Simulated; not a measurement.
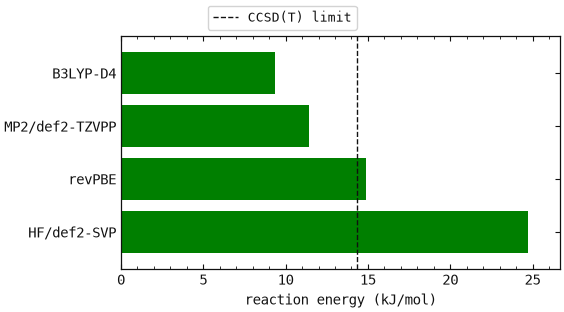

Electronic reaction energy of AlSiPH₆O (O[P]([AlH2])[SiH3]) + H₂S (S) → SiPH₅SO (OP([SiH3])S) + AlH₃ ([AlH3]) (SMILES in brackets) at several levels (functionals in def2-TZVPP unless a basis is named), isolated molecules at PBE0-D4 triple-zeta geometries, minima by their frequencies, no zero-point or thermal terms. The line is frozen-core CCSD(T) at the basis limit (MP2 extrapolated from triple and quadruple zeta, plus CCSD(T) less MP2 in a smaller set). No dispersion term is added to revPBE. The distance of MP2/def2-TZVPP and HF/def2-SVP to the limit includes basis error.

Question: What do zero-point energy and temperature add?

Answer: Zero-point change −1.3 kJ/mol; at 298.15 K and 1 bar the CCSD(T) limit plus thermal terms gives an enthalpy of reaction of 10.5 and a free energy of 17.6 kJ/mol (harmonic PBE0-D4 modes, ideal gas).

Question: What range do the values span, the line included?

Answer: From 9.4 kJ/mol (B3LYP-D4) to 24.7 kJ/mol (HF/def2-SVP).
